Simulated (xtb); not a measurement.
# GFN2-xTB run of ReO3F (SMILES [O]=[Re](=[O])(=[O])[F])

What is the energy change on altering one bond length of ReO3F at GFN2-xTB? 

The results are computed with xtb 6.7.1.

5 further runs of the same task are left out: 1 that didn't finish, 4 set aside as unsound or not needed.

### 1 Starting point

ReO3F has 5 atoms, charge 0, and is taken as a singlet. SMILES: `[O]=[Re](=[O])(=[O])[F]`. The shape comes from GFN2-xTB, which is rough for such elements, and wasn't checked as a minimum.

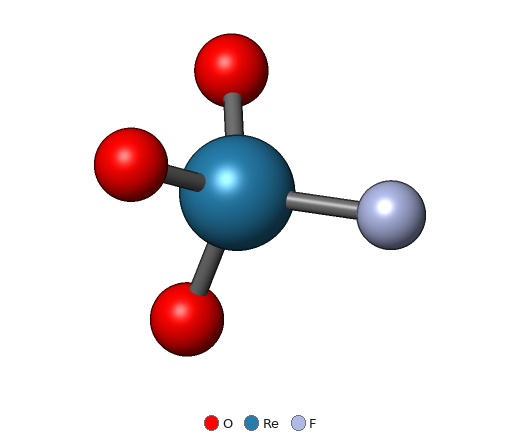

Viewed from a chosen angle; oxygen red, rhenium blue, fluorine light blue.

### 2 Energy and gradient at GFN2-xTB

Contents of start.xyz:

```xyz
5

O     -0.33696000    -0.16489000     1.61046000
Re    -0.00161000     0.01738000    -0.00537000
O     -1.03664000    -0.98494000    -0.83048000
O      1.53370000    -0.56556000    -0.24948000
F     -0.15849000     1.69801000    -0.52512000
```

Command:

```bash
$ xtb start.xyz --json --grad --gfn 2 --chrg 0 > xtb.out
```

Standard output:

```text
* xtb version 6.7.1
[...]
          :  # basis functions                  26          :
[...]
          :  # electrons                        32          :
[...]
          :  Hamiltonian                  GFN2-xTB          :
[...]
          :  net charge                          0          :
          :  unpaired electrons                  0          :
[...]
   *** convergence criteria satisfied after 12 iterations ***
[...]
         ::                     SUMMARY                     ::
         :::::::::::::::::::::::::::::::::::::::::::::::::::::
         :: total energy             -20.160593516271 Eh    ::
         :: gradient norm              0.000113098704 Eh/a0 ::
         :: HOMO-LUMO gap              3.747875009249 eV    ::
         ::.................................................::
         :: SCC energy               -20.230373119105 Eh    ::
         :: -> isotropic ES            0.073312638380 Eh    ::
         :: -> anisotropic ES         -0.000634572284 Eh    ::
         :: -> anisotropic XC         -0.009916141375 Eh    ::
         :: -> dispersion             -0.003023093409 Eh    ::
         :: repulsion energy           0.069779602834 Eh    ::
         :: add. restraining           0.000000000000 Eh    ::
         :: total charge               0.000000000000 e     ::
         :::::::::::::::::::::::::::::::::::::::::::::::::::::
[...]
        16        2.0000           -0.5219266             -14.2023 (HOMO)
        17                         -0.3841947             -10.4545 (LUMO)
[...]
     #   Z          covCN         q      C6AA      α(0)
     1   8 O        0.771    -0.272    19.316     5.891
     2  75 Re       3.018     1.060   392.395    48.865
     3   8 O        0.771    -0.272    19.316     5.891
     4   8 O        0.771    -0.272    19.316     5.891
     5   9 F        0.705    -0.244    11.710     4.041
[...]
     #   Z sym  total        # sym  WBO       # sym  WBO       # sym  WBO
 ---------------------------------------------------------------------------
     1   8 O    2.551 --     2 Re   2.120     4 O    0.173     3 O    0.173
     2  75 Re   7.415 --     4 O    2.120     1 O    2.120     3 O    2.120
                             5 F    1.055
     3   8 O    2.551 --     2 Re   2.120     4 O    0.173     1 O    0.173
     4   8 O    2.551 --     2 Re   2.120     1 O    0.173     3 O    0.173
     5   9 F    1.310 --     2 Re   1.055
 ---------------------------------------------------------------------------
[...]
molecular dipole:
                 x           y           z       tot (Debye)
 q only:       -0.012       0.134      -0.041
   full:       -0.108       1.157      -0.358       3.089
molecular quadrupole (traceless):
[...]
          | TOTAL ENERGY              -20.160593516271 Eh   |
          | GRADIENT NORM               0.000113098704 Eh/α |
          | HOMO-LUMO GAP               3.747875009249 eV   |
           -------------------------------------------------
[...]
```

Standard error:

```text
normal termination of xtb
```

Run time: 0.035 s. Hardware: 1 thread of Intel Xeon Platinum 8488C (Sapphire Rapids), shared host.

### 3 The distorted shape: energy and one-electron properties at GFN2-xTB

Contents of xcontrol:

```
$chrg 0
$spin 0
$end
```

Contents of mol.coord:

```
$coord
     -0.562643276894     -1.105612615104      3.288885016477  o
      0.071076378999     -0.761172234369      0.235408852523  re
     -1.884846851772     -2.655282523604     -1.323823070167  o
      2.972391795399     -1.862769181458     -0.225892191759  o
     -0.299502693492      3.208773856876     -0.992332982563  f
$end
```

Command:

```bash
$ xtb mol.coord --gfn2 --pop --json --lmo --input xcontrol -P 1 > out.txt 2> xtb.err
```

Standard output:

```text
* xtb version 6.7.1
[...]
          :  # basis functions                  26          :
[...]
          :  # electrons                        32          :
[...]
          :  Hamiltonian                  GFN2-xTB          :
[...]
          :  net charge                          0          :
          :  unpaired electrons                  0          :
[...]
   *** convergence criteria satisfied after 14 iterations ***
[...]
         ::                     SUMMARY                     ::
         :::::::::::::::::::::::::::::::::::::::::::::::::::::
         :: total energy             -20.125576140477 Eh    ::
         :: gradient norm              0.072576027904 Eh/a0 ::
         :: HOMO-LUMO gap              2.690939347120 eV    ::
         ::.................................................::
         :: SCC energy               -20.189540520092 Eh    ::
         :: -> isotropic ES            0.077845763189 Eh    ::
         :: -> anisotropic ES         -0.001816199739 Eh    ::
         :: -> anisotropic XC         -0.007801009082 Eh    ::
         :: -> dispersion             -0.002938217853 Eh    ::
         :: repulsion energy           0.063964379615 Eh    ::
         :: add. restraining           0.000000000000 Eh    ::
         :: total charge              -0.000000000000 e     ::
         :::::::::::::::::::::::::::::::::::::::::::::::::::::
[...]
        16        2.0000           -0.5089190             -13.8484 (HOMO)
        17                         -0.4100288             -11.1575 (LUMO)
[...]
     #   Z          covCN         q      C6AA      α(0)
     1   8 o        0.771    -0.238    18.727     5.800
     2  75 re       2.899     1.036   395.135    49.035
     3   8 o        0.771    -0.238    18.727     5.800
     4   8 o        0.771    -0.238    18.727     5.800
     5   9 f        0.586    -0.323    12.636     4.192
[...]
     #   Z sym  total        # sym  WBO       # sym  WBO       # sym  WBO
 ---------------------------------------------------------------------------
     1   8 o    2.574 --     2 re   2.172     4 o    0.166     3 o    0.166
     2  75 re   7.438 --     4 o    2.172     1 o    2.172     3 o    2.172
                             5 f    0.923
     3   8 o    2.574 --     2 re   2.172     4 o    0.166     1 o    0.166
     4   8 o    2.574 --     2 re   2.172     1 o    0.166     3 o    0.166
     5   9 f    1.134 --     2 re   0.923
 ---------------------------------------------------------------------------
[...]
molecular dipole:
                 x           y           z       tot (Debye)
 q only:        0.045      -0.486       0.150
   full:       -0.040       0.427      -0.132       1.140
molecular quadrupole (traceless):
[...]
          | TOTAL ENERGY              -20.125576140477 Eh   |
          | GRADIENT NORM               0.072576027904 Eh/α |
          | HOMO-LUMO GAP               2.690939347120 eV   |
           -------------------------------------------------
[...]
```

Standard error:

```text
normal termination of xtb
```

It also wrote xtblmoinfo:

```text
5
 8       -0.5626432769       -1.1056126151        3.2888850165 -0.2378487233E+00
75        0.0710763790       -0.7611722344        0.2354088525  0.1036222258E+01
 8       -1.8848468518       -2.6552825236       -1.3238230702 -0.2378696297E+00
 8        2.9723917954       -1.8627691815       -0.2258921918 -0.2378513690E+00
 9       -0.2995026935        3.2087738569       -0.9923329826 -0.3226525364E+00
   16    0.44850755   -0.40815287   -0.50891911  -20.18954111
 2       -2.0818879604       -3.0528323650       -1.4363436699
 2       -0.6145483255       -1.3330198526        3.6827480793
 2        3.3086090088       -2.1732971668       -0.2179176509
 3       -1.1207300425       -2.4147081375       -0.6070796251
 3       -0.2862308025       -1.4366325140        2.3043227196
 3        1.9450434446       -1.9145432711        0.0858538374
 3       -0.9841441512       -0.7908810973        2.6840560436
 3       -2.0089781284       -1.9920198917       -0.8911566734
 3        2.4403438568       -1.5243678093       -0.7208077908
 3       -0.0435324498       -0.6375058293        2.8965909481
 3       -1.3243666887       -2.1386938095       -1.5718127489
 3        2.6962945461       -1.2243320942        0.1724454314
 1       -0.2177512646        2.3337144852       -0.7216745019
 2       -0.6877819896        3.1150288582       -1.3626013994
 2        0.2163891047        3.2626926899       -1.1583594084
 2       -0.4416376352        3.4036071301       -0.5040069818
  0.012654  0.010473  0.012655  0.012655  0.951563
  0.122315  0.571471  0.122320  0.122313  0.061581
```

Wall time 0.047 s (1 thread of Intel Xeon Platinum 8488C (Sapphire Rapids), shared host).

Atomic charges (e):

| atom | Mulliken |
| --- | --- |
| O1 | -0.238 |
| Re2 | +1.036 |
| O3 | -0.238 |
| O4 | -0.238 |
| F5 | -0.323 |

### 4 Outcome

Level: GFN2-xTB.

| quantity | value |
| --- | --- |
| first shape: total energy | -20.16059 Eh |
| first shape: dipole moment | 3.09 D |
| first shape: HOMO energy | -14.20 eV |
| first shape: LUMO energy | -10.45 eV |
| first shape: HOMO–LUMO gap | 3.75 eV |
| first shape: dispersion energy | -7.94 kJ/mol |
| first shape: largest force on an atom | 0.004 eV/Å |
| first shape: mean polarisability (D4 model) | 70.6 bohr³ |
| distorted shape: total energy | -20.12558 Eh |
| distorted shape: dipole moment | 1.14 D |
| distorted shape: HOMO energy | -13.85 eV |
| distorted shape: LUMO energy | -11.16 eV |
| distorted shape: HOMO–LUMO gap | 2.69 eV |
| distorted shape: dispersion energy | -7.71 kJ/mol |
| distorted shape: mean polarisability (D4 model) | 70.6 bohr³ |
| energy change with the Re2–F5 bond stretched from 1.766 to 2.208 Å | 0.953 eV |

With the Re2–F5 bond stretched from 1.766 to 2.208 Å the energy rises by 0.95 eV (91.9 kJ/mol).
